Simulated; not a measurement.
**BClH$_{2}$OSi$_{2}$: density, localisation and related maps**

```
atom    x (Å)    y (Å)    z (Å)
   B  -2.8044   0.1002   0.4850
  Cl  -0.3693   2.0128  -2.1639
   O  -3.9691   0.4032   0.6027
  Si  -0.3654  -0.1008  -2.1924
  Si  -0.9013  -0.4050   0.1796
   H  -0.0560   0.4463   1.0621
   H  -0.7552  -1.8290   0.5945
```

Geometry: B3LYP/6-31G*.

Method: isolated molecule in a Gaussian basis; Kohn-Sham density functional theory, functional PBE0.

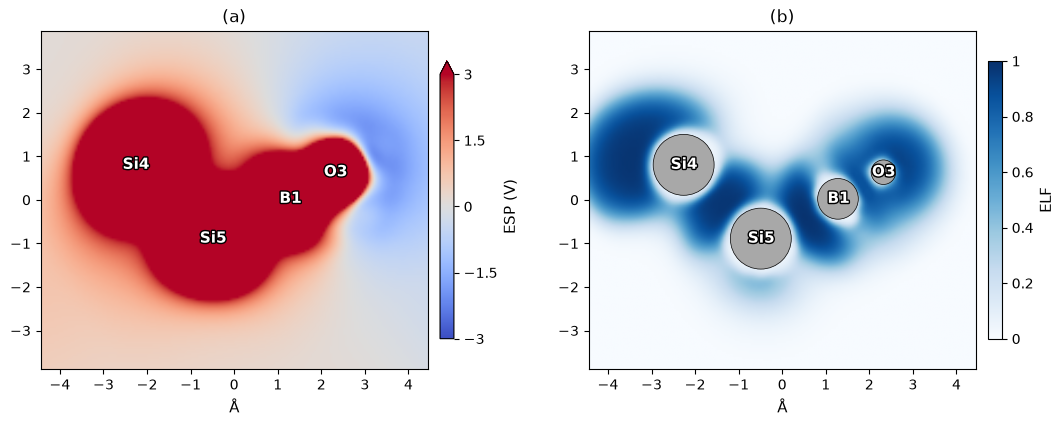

Figure 1. (a) molecular electrostatic potential; (b) ELF on the plane of atoms B1, Si5 and Si4. Grey discs cover the atomic cores in the ELF map.

### Interpret the plot.

The section cuts through B, O and Si sites. B–O (1.21 Å): the ELF peaks at about 0.85 between the atoms (a polar covalent bond). Si–B (1.99 Å): the ELF peaks at about 1 between the atoms, as expected for localised, covalent bonding. Si–Si (2.45 Å): the ELF peaks at about 1 between the atoms, as expected for a covalent bond. The ELF also peaks beside Si4 and O3, away from the bonds: lone-pair regions. In this plane, outside the dense part of the molecule, the potential is most negative (−2.0 V) near O3.

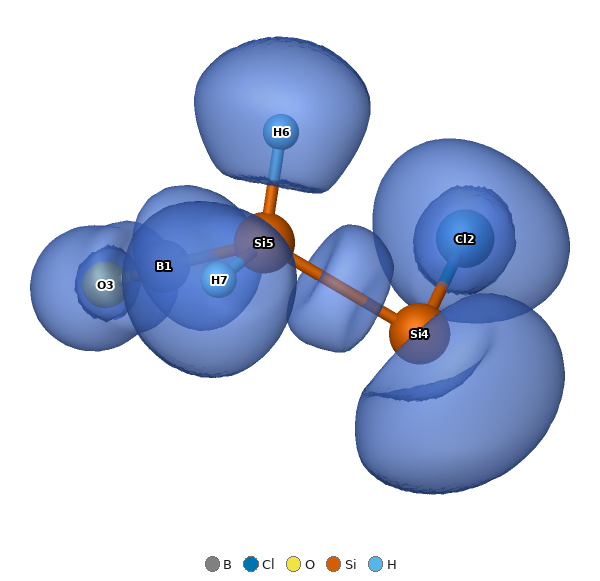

Figure 2. Isosurface of the electron localisation function at 0.75 (blue), seen from one side. Core shells and regions of very low density are left out.

### What do the ELF domains correspond to?

At this value the surface marks out one region between bonded B–Si atoms (shared pairs), one region between bonded Si–Si atoms (shared pairs), two regions around hydrogen nuclei, one region on Cl in which the atom's valence shell and bonds are merged, one region on O in which the atom's valence shell and bonds are merged and one lobe on Si, pointing away from the bonds (lone pairs).

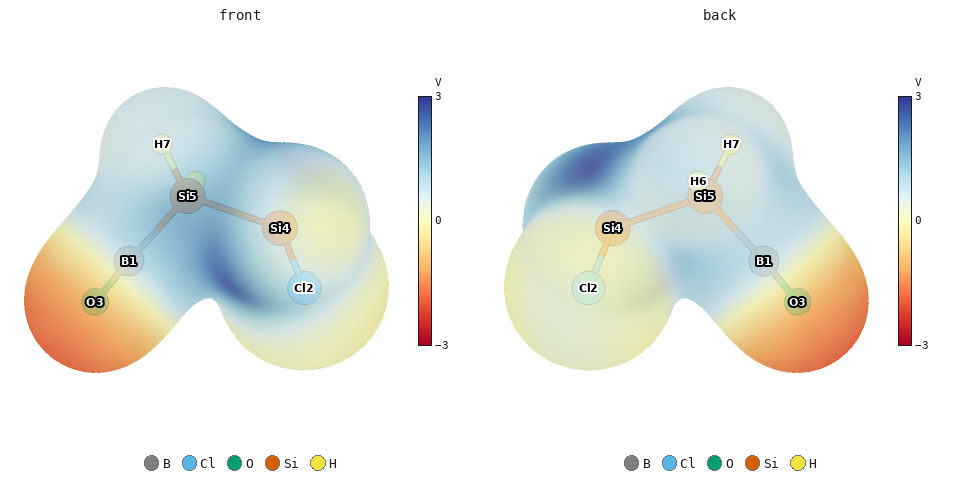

Figure 3. The molecular electrostatic potential painted on the density surface at 0.002 e/bohr³, seen from the front and from behind; red is negative and blue positive.

### Which sites attract a positive test charge, and which a negative one?

A positive charge is drawn to the negative regions and a negative charge to the positive ones. The most negative region (about −1.8 V) lies over O3, the most positive (about +2.7 V) over Si4. O3 is a likely acceptor of a hydrogen bond.

### What dipole moment does the calculation give?

Its dipole moment is 3.89 D.

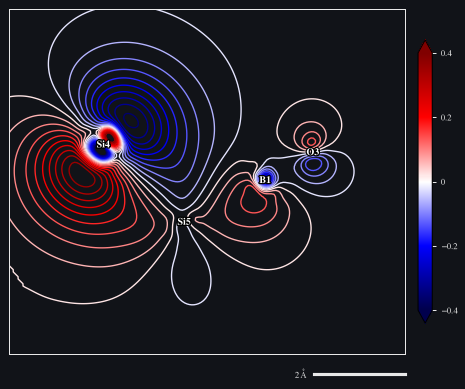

Figure 4. One frontier orbital on the plane of atoms B1, Si5 and Si4 (values in Å⁻³ᐟ²; the overall sign is arbitrary).

### Which orbital is it: HOMO or LUMO?

The LUMO, at −3.79 eV. Its weight (Hirshfeld) is mainly on Si4 (about 70 %) and Cl2 (about 10 %).

Run time: the run behind this (7 atoms in its input) needed 17 s of wall time on one thread of Arm Neoverse V1. The command was `dft run input.yaml --threads 1 --pin off --max-ram 2610MiB --events-out events.jsonl --progress --plain --runs-dir runs`. The host was shared with other jobs. The program was a development build.
